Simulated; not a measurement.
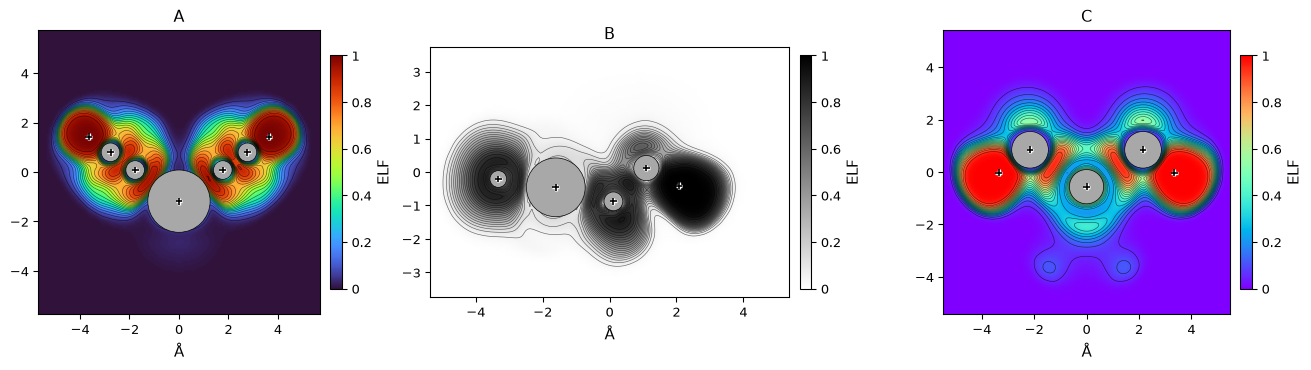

The electron localisation function of 3 systems, each on a plane through atoms (crosses mark nuclei in the plane; grey discs cover the cores).

The calculation used isolated molecule in a Gaussian basis; Kohn-Sham density functional theory, functional PBE0.

System 1: C₆H₃FZr (SMILES C#[C][Zr]([F])([C]#C)[C]#C), the plane of atoms C2, Zr8 and C3. Geometry: PBE0-D4/def2-SVP; core potentials replace the inner electrons of Zr.

```xyz
11

C    -0.6449    0.3205    3.1042
C    -0.6899    0.2416    1.8802
C     0.6514    1.5236   -1.1361
C     1.4514    2.3245   -1.6104
C    -0.1722   -1.9112   -0.8832
C     0.1642   -3.0441   -1.2148
F    -2.4926    0.4691   -0.9036
Zr   -0.7481    0.0963   -0.2863
H    -0.6032    0.3892    4.1787
H     2.1555    3.0265   -2.0256
H     0.4615   -4.0382   -1.5048
```

System 2: FH₉Si₃Sn (SMILES [F][Sn]([SiH3])([SiH3])[SiH3]), the plane of atoms Si3, Sn5 and Si4. Geometry: PBE0-D4/def2-SVP; core potentials replace the inner electrons of Sn.

```xyz
14

F    -2.1975   -1.0796    0.3763
Si    0.4904    0.1597    2.4451
Si   -1.0002    1.9473   -1.1899
Si    0.8806   -1.9303   -1.3117
Sn   -0.4542   -0.2247    0.0809
H    -0.4142    1.0523    3.2291
H     1.8283    0.8159    2.3131
H     0.6550   -1.1416    3.1587
H    -1.8860    2.8250   -0.3686
H     0.2841    2.6657   -1.4589
H    -1.6655    1.6369   -2.4902
H     1.0579   -3.2030   -0.5511
H     2.2262   -1.3446   -1.6021
H     0.1822   -2.2085   -2.6019
```

System 3: C₃H₇FOZn (SMILES CC(C)[O][Zn][F]), the plane of atoms O5, C2 and H10. Geometry: PBE0-D4/def2-SVP.

| atom | x (Å) | y (Å) | z (Å) |
| --- | --- | --- | --- |
| C | 0.5259 | 1.7453 | 1.9352 |
| C | 0.6938 | 0.3479 | 1.3580 |
| C | 1.0809 | 0.3813 | -0.1126 |
| F | 4.9899 | 0.4362 | 2.4636 |
| O | 1.6068 | -0.4043 | 2.1065 |
| Zn | 3.3042 | 0.0878 | 2.2390 |
| H | 0.2699 | 1.6878 | 3.0034 |
| H | 1.4714 | 2.3131 | 1.8394 |
| H | -0.2573 | 2.3211 | 1.4179 |
| H | -0.2796 | -0.1754 | 1.4429 |
| H | 2.0359 | 0.9260 | -0.2428 |
| H | 0.3258 | 0.8884 | -0.7334 |
| H | 1.2174 | -0.6415 | -0.4936 |

### Match each panel to its system.

Panel A is system 1, C₆H₃FZr: the plane holds C, Zr and H. C–C (1.23 Å): the ELF peaks at about 0.85 between the atoms: a multiple bond. Panel B is system 3, C₃H₇FOZn: the plane holds C, F, O, Zn and H. C–O (1.40 Å): the ELF peaks at about 0.90 between the atoms: a shared but strongly polarised pair. Panel C is system 2, FH₉Si₃Sn: the plane holds Si, Sn and H. Si–Sn (2.57 Å): the ELF peaks at about 0.95 between the atoms; a covalent bond.

Run times: 3 timed runs behind this (inputs of 11 to 14 atoms) took 9.9 to 11 s of wall time each, on 2 threads of Arm Neoverse V1 or Arm Neoverse V2. Launch command: `dft run input.yaml --threads 2 --pin off --max-ram 6090MiB --events-out events.jsonl --progress --plain --runs-dir runs`. The hosts were shared, and the program was a development build.
